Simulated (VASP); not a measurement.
## How biaxial strain in the (110) plane changes C

Strain engineering needs slopes: what does biaxial strain in the (110) plane do to the lattice and the band edges of C?

Main program and level: VASP 6.6.1; LDA; plane waves and PAW (C), in the first sound run; inputs show where later runs differ.

**1. The structure**

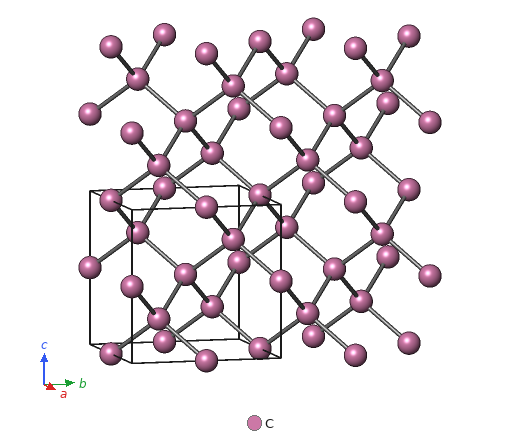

Start, viewed slightly off an axis; carbon pink. 1×2×2 cells are drawn. This picture shows the conventional cell, with its axes. Some periodic images of atoms are drawn too.

As a file:

```xyz
2
Lattice="0.0000 1.7835 1.7835 1.7835 0.0000 1.7835 1.7835 1.7835 0.0000" Properties=species:S:1:pos:R:3 pbc="T T T"
C     0.0000    0.0000    0.0000
C     0.8918    0.8918    0.8918
```

**2. Relax the crystal, LDA**

The series starts from the cell that this level prefers, so that zero strain is near zero stress.

This step took 2 runs in a row; the last is shown.

Level: LDA; plane waves and PAW (C).

Input file INCAR:

```
SYSTEM = C
PREC = Accurate
ENCUT = 600
EDIFF = 1E-07
NELM = 120
ISMEAR = 0
SIGMA = 0.02
LREAL = .FALSE.
ALGO = Normal
GGA = CA
NBANDS = 10
LASPH = .TRUE.
LORBIT = 11
LWAVE = .FALSE.
LCHARG = .FALSE.
KPAR = 12
IBRION = 2
NSW = 40
ISIF = 3
EDIFFG = -0.005
POTIM = 0.4
```

Input file POSCAR:

```
C
1.0
    0.0000000000      1.7668691223      1.7668691223
    1.7668691223      0.0000000000      1.7668691223
    1.7668691223      1.7668691223      0.0000000000
C
2
Direct
    0.0000000000      0.0000000000      0.0000000000
    0.2500000000      0.2500000000      0.2500000000
```

Input file KPOINTS:

```
Automatic mesh
0
Gamma
14 14 14
0 0 0
```

PAW data sets: C (LDA family, release 64).

Command:

```sh
> mpirun -np 12 vasp_std
```

Output:

```text
[banner, memory and clock lines left out]
running   12 mpi-ranks, on    1 nodes
[...]
|                                                                             |
|           W    W    AA    RRRRR   N    N  II  N    N   GGGG   !!!           |
|           W    W   A  A   R    R  NN   N  II  NN   N  G    G  !!!           |
|           W    W  A    A  R    R  N N  N  II  N N  N  G       !!!           |
|           W WW W  AAAAAA  RRRRR   N  N N  II  N  N N  G  GGG   !            |
|           WW  WW  A    A  R   R   N   NN  II  N   NN  G    G                |
|           W    W  A    A  R    R  N    N  II  N    N   GGGG   !!!           |
|                                                                             |
|     For optimal performance we recommend to set                             |
|       NCORE = 2 up to number-of-cores-per-socket                            |
|     NCORE specifies how many cores store one orbital (NPAR=cpu/NCORE).      |
|     This setting can greatly improve the performance of VASP for DFT.       |
[...]
|     Unfortunately you need to use the default for GW and RPA                |
|     calculations (for HF NCORE is supported but not extensively tested      |
|     yet).                                                                   |
|                                                                             |

 LDA part: xc-table for (Slater(with rela. corr.)+CA(PZ))
 , standard interpolation
 POSCAR, INCAR and KPOINTS ok, starting setup
[...]
entering main loop
       N       E                     dE             d eps       ncg     rms          rms(c)
DAV:   1     0.225764947053E-01    0.22576E-01   -0.54446E+03  2120   0.891E+02
DAV:   2    -0.207061526879E+02   -0.20729E+02   -0.19786E+02  2798   0.131E+02
DAV:   3    -0.211142547769E+02   -0.40810E+00   -0.40710E+00  2488   0.154E+01
DAV:   4    -0.211151186072E+02   -0.86383E-03   -0.86376E-03  2274   0.831E-01
[...]
DAV:   9    -0.202521614011E+02    0.12387E-04   -0.34034E-05  2370   0.497E-02    0.194E-02
DAV:  10    -0.202521627672E+02   -0.13661E-05   -0.17725E-06  2274   0.121E-02    0.447E-03
DAV:  11    -0.202521627009E+02    0.66275E-07   -0.56512E-08  1640   0.199E-03
   1 F= -.20252163E+02 E0= -.20252163E+02  d E =-.202522E+02
[...]
reached required accuracy - stopping structural energy minimisation
```

Run time: 2 s. Hardware: 12 MPI ranks of Intel Xeon 6975P-C (Granite Rapids), shared host; peak memory 1.3 GiB.

Lines that name or quote the potential files are left out of all logs, and their timing lines are given in words.

OUTCAR, selected parts (step 2):

```text
  Total        0.0025777      0.0025777      0.0025777     -0.0000000     -0.0000000     -0.0000000
  in kB        0.3743643      0.3743643      0.3743643     -0.0000000     -0.0000000     -0.0000000
  external PRESSURE =       0.3743643 kB  Pullay stress =       0.0000000 kB

 POSITION                                       TOTAL-FORCE (eV/Angst)
 -----------------------------------------------------------------------------------
      0.00000      0.00000      0.00000         0.000000      0.000000      0.000000
      0.88343      0.88343      0.88343        -0.000000     -0.000000     -0.000000
 -----------------------------------------------------------------------------------
    total drift:                                0.000000      0.000000      0.000000

  FREE ENERGIE OF THE ION-ELECTRON SYSTEM (eV)
  ---------------------------------------------------
  free  energy   TOTEN  =       -20.2521627009 eV

  energy  without entropy=      -20.2521627009  energy(sigma->0) =      -20.25216270

 reached required accuracy - stopping structural energy minimisation

[... 3 further parts left out ...]
[key lines of the parts left out:]
E-fermi :  10.2749
```

Read from the output:

| Property | Result |
| --- | --- |
| energy(sigma→0) of the program | -20.2522 eV |
| stress, compression positive | 0.04 along [110], 0.04 across it (mean), GPa |
| volume | 11.032 Å³ |
| ionic steps | 1 |

**3. Strain along the normal, LDA**

One member in full: the plane is strained by 1.5 %, and the strain along the normal is moved by secant steps until the normal stress is under 0.012 GPa or five steps are spent; the atoms relax at each step.

This step took 4 runs, each at a new trial strain with the atoms of the one before; the last is shown.

Level: LDA; plane waves and PAW (C).

INCAR, as its differences from that of step 2:

```diff
@@ -15,7 +15,7 @@
 LCHARG = .FALSE.
-KPAR = 12
-IBRION = 2
-NSW = 40
-ISIF = 3
-EDIFFG = -0.005
-POTIM = 0.4
+KPAR = 3
+IBRION = 1
+NSW = 25
+ISIF = 2
+EDIFFG = -0.004
+POTIM = 0.3
```

Input file POSCAR:

```
C
1.0
   -0.0150469910      1.7783251680      1.7933721590
    1.7783251680     -0.0150469910      1.7933721590
    1.7632781770      1.7632781770      0.0000000000
C
2
Direct
    0.9998401467      0.9998401467      0.0001598533
    0.2501598533      0.2501598533      0.2498401467
```

KPOINTS is that of step 2.

Command:

```sh
> mpirun -np 3 vasp_std
```

Output:

```text
[banner, memory and clock lines left out]
running    3 mpi-ranks, on    1 nodes
[...]
LDA part: xc-table for (Slater(with rela. corr.)+CA(PZ))
 , standard interpolation
 POSCAR, INCAR and KPOINTS ok, starting setup
[...]
entering main loop
       N       E                     dE             d eps       ncg     rms          rms(c)
DAV:   1    -0.511713114438E+00   -0.51171E+00   -0.53323E+03  8776   0.884E+02
DAV:   2    -0.206240192864E+02   -0.20112E+02   -0.19215E+02 11570   0.131E+02
DAV:   3    -0.210348875042E+02   -0.41087E+00   -0.40986E+00 10122   0.153E+01
DAV:   4    -0.210358602493E+02   -0.97275E-03   -0.97269E-03  9332   0.865E-01
[...]
DAV:   9    -0.202343625285E+02    0.10313E-04   -0.33498E-05  9742   0.497E-02    0.194E-02
DAV:  10    -0.202343641744E+02   -0.16459E-05   -0.19001E-06  9470   0.124E-02    0.443E-03
DAV:  11    -0.202343641450E+02    0.29408E-07   -0.80320E-08  7028   0.244E-03
   1 F= -.20234364E+02 E0= -.20234364E+02  d E =-.202344E+02
 BRION: g(F)=  0.807E-06 g(S)=  0.000E+00
 reached required accuracy - stopping structural energy minimisation
```

Wall time 8.4 s (3 MPI ranks); peak memory 0.42 GiB.

Parts of OUTCAR (step 3):

```text
  Total       -0.6739633     -0.6739633     -1.2429989      0.6739710      0.0000000     -0.0000000
  in kB      -95.2039914    -95.2039914   -175.5859007     95.2050856      0.0000000     -0.0000000
  external PRESSURE =    -121.9979611 kB  Pullay stress =       0.0000000 kB

 POSITION                                       TOTAL-FORCE (eV/Angst)
 -----------------------------------------------------------------------------------
      1.76328      1.76328      3.58617        -0.000000     -0.000000     -0.003734
      0.88164      0.88164      0.89726         0.000000      0.000000      0.003734
 -----------------------------------------------------------------------------------
    total drift:                                0.000000     -0.000000      0.000000

  FREE ENERGIE OF THE ION-ELECTRON SYSTEM (eV)
  ---------------------------------------------------
  free  energy   TOTEN  =       -20.2343641450 eV

  energy  without entropy=      -20.2343641450  energy(sigma->0) =      -20.23436414

[... 1 part as in an earlier step ...]

[... 3 further parts left out ...]
[key lines of the parts left out:]
E-fermi :   9.9996
```

This run gave:

```
energy(sigma→0) of the program : -20.2344 eV
stress, compression positive   : 0.00 along [110], -18.30 across it (mean), GPa
ionic steps                    : 1
```

**4. Band edges, TB-mBJ with spin-orbit coupling**

Short lines in KPOINTS_OPT sample the zone centre along and across the axis, for masses, and the other valleys.

Level: TB-mBJ, spin-orbit coupling; plane waves and PAW (C).

Input file INCAR:

```
SYSTEM = C
PREC = Accurate
ENCUT = 600
EDIFF = 1E-06
NELM = 150
ISMEAR = 0
SIGMA = 0.02
LREAL = .FALSE.
ALGO = Normal
METAGGA = MBJ
LASPH = .TRUE.
LNONCOLLINEAR = .TRUE.
MAGMOM = 0 0 0 0 0 0
NBANDS = 18
GGA_COMPAT = .FALSE.
LSORBIT = .TRUE.
LWAVE = .FALSE.
LCHARG = .FALSE.
KPAR = 3
```

POSCAR is that of step 3.

Input file KPOINTS:

```
Automatic mesh
0
Gamma
11 11 11
0 0 0
```

Input file KPOINTS_OPT:

```
Line mode
6
Line-mode
Reciprocal
  0.00000000   0.00000000   0.00000000
  0.00992193   0.00992193   0.01984385

  0.00000000   0.00000000   0.00000000
 -0.01009126   0.01009126  -0.00000000

  0.31000000   0.31000000   0.00000000
  0.50000000   0.50000000   0.00000000

  0.00000000   0.31000000   0.31000000
  0.00000000   0.50000000   0.50000000

  0.45000000   0.45000000   0.45000000
  0.50000000   0.50000000   0.50000000

  0.45000000   0.00000000   0.00000000
  0.50000000   0.00000000   0.00000000

  0.42500000   0.42500000   0.00000000
  0.42488026   0.43915146   0.01403172

  0.50000000   0.50000000   0.50000000
  0.48990874   0.51009126   0.50000000
```

Command:

```sh
> mpirun -np 3 vasp_ncl
```

Output:

```text
[banner, memory and clock lines left out]
running    3 mpi-ranks, on    1 nodes
[...]
|                                                                             |
|               ----> ADVICE to this user running VASP <----                  |
|                                                                             |
|     You enforced a specific xc type in the INCAR file but a different       |
|     [... a line on the potential file left out ...]
|     I HOPE YOU KNOW WHAT YOU ARE DOING!                                     |
|                                                                             |

 LDA part: xc-table for (None), standard interpolation
 POSCAR, INCAR and KPOINTS ok, starting setup
[...]
entering main loop
       N       E                     dE             d eps       ncg     rms          rms(c)
DAV:   1     0.839008959482E+01    0.83901E+01   -0.45243E+03  7776   0.985E+02
DAV:   2    -0.204973312578E+02   -0.28887E+02   -0.26722E+02 10858   0.183E+02
DAV:   3    -0.214576498489E+02   -0.96032E+00   -0.95106E+00  9210   0.260E+01
DAV:   4    -0.214612259132E+02   -0.35761E-02   -0.35752E-02  9540   0.191E+00
[...]
DAV:  29    -0.195030246442E+02    0.19327E-04   -0.85415E-11  3970   0.959E-05    0.144E-05
DAV:  30    -0.195030186236E+02    0.60207E-05   -0.68006E-11  3966   0.961E-05    0.296E-06
DAV:  31    -0.195030182945E+02    0.32907E-06   -0.69775E-12  3962   0.293E-05
   1 F= -.19503018E+02 E0= -.19503018E+02  d E =-.286101E-60  mag=     0.0000    -0.0000    -0.0000
 Start KPOINTS_OPT (optional k-point list driver)
k-point batch [1-48\48]
       N       E                     dE             ncg
DAV:   1     0.231506089518E+04   -0.12096E+05     1728
DAV:   2     0.772826703678E+03   -0.15422E+04     2428
DAV:   3     0.729043289654E+03   -0.43783E+02     1978
DAV:   4     0.728910112635E+03   -0.13318E+00     2096
DAV:   5     0.728909760760E+03   -0.35188E-03     1936
DAV:   6     0.728909759534E+03   -0.12255E-05     1780
DAV:   7     0.728909759482E+03   -0.52152E-07     1534
```

It took 1.7 min on 3 MPI ranks; peak memory 0.73 GiB.

From OUTCAR (step 4):

```text
  LATTYP: Found a body centered orthorhombic cell.
 ALAT       =     2.4936519121
 B/A-ratio  =     1.0170670643
 C/A-ratio  =     1.4383500362

 Subroutine GETGRP returns: Found  8 space group operations
 (whereof  4 operations were pure point group operations)

The static configuration has the point symmetry C_2v.
 The point group associated with its full space group is D_2h.

 Found    216 irreducible k-points:

   k-points           NKPTS =    216   k-points in BZ     NKDIM =    216   number of bands    NBANDS=     18

   dimension x,y,z NGX =    20 NGY =   20 NGZ =   20
   dimension x,y,z NGXF=    40 NGYF=   40 NGZF=   40

   ENCUT  =  600.0 eV  44.10 Ry    6.64 a.u.   5.04  5.04  4.98*2*pi/ulx,y,z

   NELECT =       8.0000    total number of electrons

 E-fermi :   9.9794

 k-point     1 :       0.0000    0.0000    0.0000
  band No.  band energies     occupation
    ...
      4       9.5805      1.00000
      5       9.7050      1.00000
      6       9.7050      1.00000
      7       9.7534      1.00000
      8       9.7534      1.00000
      9      16.0268      0.00000
     10      16.0268      0.00000
     11      16.3504      0.00000
     12      16.3504      0.00000
     13      16.5069      0.00000
    ...

 k-point     2 :       0.0909   -0.0000    0.0000
  band No.  band energies     occupation
    ...
      4       8.2471      1.00000
      5       9.2916      1.00000
      6       9.2916      1.00000
      7       9.4225      1.00000
      8       9.4225      1.00000
      9      16.6250      0.00000
     10      16.6250      0.00000
     11      16.9735      0.00000
     12      16.9735      0.00000
     13      17.0391      0.00000
    ...

  Total       -5.3220948     -5.3220948     -6.0231717      0.6712347     -0.0000000     -0.0000000
  in kB     -751.7986034   -751.7986034   -850.8326511     94.8185440     -0.0000000     -0.0000000
  external PRESSURE =    -784.8099527 kB  Pullay stress =       0.0000000 kB

 POSITION                                       TOTAL-FORCE (eV/Angst)
 -----------------------------------------------------------------------------------
      1.76328      1.76328      3.58617         0.000000      0.000000      0.168168
      0.88164      0.88164      0.89726        -0.000000     -0.000000     -0.168168
 -----------------------------------------------------------------------------------
    total drift:                               -0.000000     -0.000000      0.000000

  FREE ENERGIE OF THE ION-ELECTRON SYSTEM (eV)
  ---------------------------------------------------
  free  energy   TOTEN  =       -19.5030182945 eV

  energy  without entropy=      -19.5030182945  energy(sigma->0) =      -19.50301829

 Spin-Orbit-Coupling matrix elements
 Ion:    1  E_soc:     -0.0000106
 Ion:    2  E_soc:     -0.0000106

[... 1 part as in an earlier step ...]

[... 7 further parts left out ...]
```

**5. Band edges, r2SCAN with spin-orbit coupling**

Short lines in KPOINTS_OPT sample the zone centre along and across the axis, for masses, and the other valleys.

Level: r2SCAN, spin-orbit coupling; plane waves and PAW (C).

INCAR, as its differences from that of step 4:

```diff
@@ -4,3 +4,3 @@
 EDIFF = 1E-06
-NELM = 150
+NELM = 100
 ISMEAR = 0
@@ -9,3 +9,3 @@
 ALGO = Normal
-METAGGA = MBJ
+METAGGA = R2SCAN
 LASPH = .TRUE.
```

POSCAR is that of step 4.

KPOINTS is that of step 4.

KPOINTS_OPT is that of step 4.

Command:

```sh
> mpirun -np 3 vasp_ncl
```

Output:

```text
[banner, memory and clock lines left out]
running    3 mpi-ranks, on    1 nodes
[...]
[... a notice as in an earlier step ...]

 LDA part: xc-table for (None), standard interpolation
 POSCAR, INCAR and KPOINTS ok, starting setup
[...]
entering main loop
       N       E                     dE             d eps       ncg     rms          rms(c)
DAV:   1    -0.916882516567E+01   -0.91688E+01   -0.46610E+03  7776   0.101E+03
DAV:   2    -0.389393848584E+02   -0.29771E+02   -0.27500E+02 10910   0.189E+02
DAV:   3    -0.399289603427E+02   -0.98958E+00   -0.97968E+00  9136   0.269E+01
DAV:   4    -0.399325743497E+02   -0.36140E-02   -0.36131E-02  9548   0.196E+00
[...]
DAV:   9    -0.376208924828E+02   -0.35364E-03   -0.17004E-04  8870   0.183E-01    0.151E-02
DAV:  10    -0.376208945220E+02   -0.20392E-05   -0.42748E-06  9240   0.205E-02    0.123E-02
DAV:  11    -0.376208954246E+02   -0.90258E-06   -0.58835E-07  5634   0.862E-03
   1 F= -.37620895E+02 E0= -.37620895E+02  d E =-.280961E-39  mag=    -0.0000     0.0000    -0.0000
 Start KPOINTS_OPT (optional k-point list driver)
k-point batch [1-48\48]
       N       E                     dE             ncg
DAV:   1     0.224712630847E+04   -0.12164E+05     1728
DAV:   2     0.702957569424E+03   -0.15442E+04     2412
DAV:   3     0.656782660565E+03   -0.46175E+02     1942
DAV:   4     0.656636428844E+03   -0.14623E+00     2094
DAV:   5     0.656636067883E+03   -0.36096E-03     1884
DAV:   6     0.656636066684E+03   -0.11989E-05     1720
DAV:   7     0.656636066626E+03   -0.57866E-07     1480
```

The job ended after 2.4 min (3 MPI ranks; peak memory 0.76 GiB; 5.7 min of CPU time).

From OUTCAR (step 5):

```text
  Total       -0.0117924     -0.0117924     -0.6179463      0.7029950      0.0000000     -0.0000000
  in kB       -1.6657904     -1.6657904    -87.2910282     99.3050013      0.0000000     -0.0000000
  external PRESSURE =     -30.2075363 kB  Pullay stress =       0.0000000 kB

 POSITION                                       TOTAL-FORCE (eV/Angst)
 -----------------------------------------------------------------------------------
      1.76328      1.76328      3.58617         0.000000      0.000000      0.008734
      0.88164      0.88164      0.89726        -0.000000     -0.000000     -0.008734
 -----------------------------------------------------------------------------------
    total drift:                               -0.000000     -0.000000      0.000000

  FREE ENERGIE OF THE ION-ELECTRON SYSTEM (eV)
  ---------------------------------------------------
  free  energy   TOTEN  =       -37.6208954246 eV

  energy  without entropy=      -37.6208954246  energy(sigma->0) =      -37.62089542

[... 2 parts as in an earlier step ...]

[... 1 further part left out ...]
[key lines of the parts left out:]
E-fermi :  10.1850
```

Read from the output:

- energy(sigma→0) of the program: -37.6209 eV
- stress, compression positive: 9.76 along [110], -9.41 across it (mean), GPa

The run ends at a pressure of -3.02 GPa, with forces up to 0.0087 eV/Å.

[end of part 1 of 2]

[Lines on the potential files, build, host, timing and source positions are cut from VASP's logs without a mark.]

[Logs are printed without paths, hosts, clocks, repeated set-up lines and the standing remarks that a program may print on its own settings, such as how far it seeks lower states.]

[Hosts, paths, dates, database ids (printed as entryN), source tags and the programs' standing remarks are cut or masked in the printed files.]

[In band tables of VASP the shares of atoms and orbitals are scaled to a sum of 1 inside the atoms' spheres.]
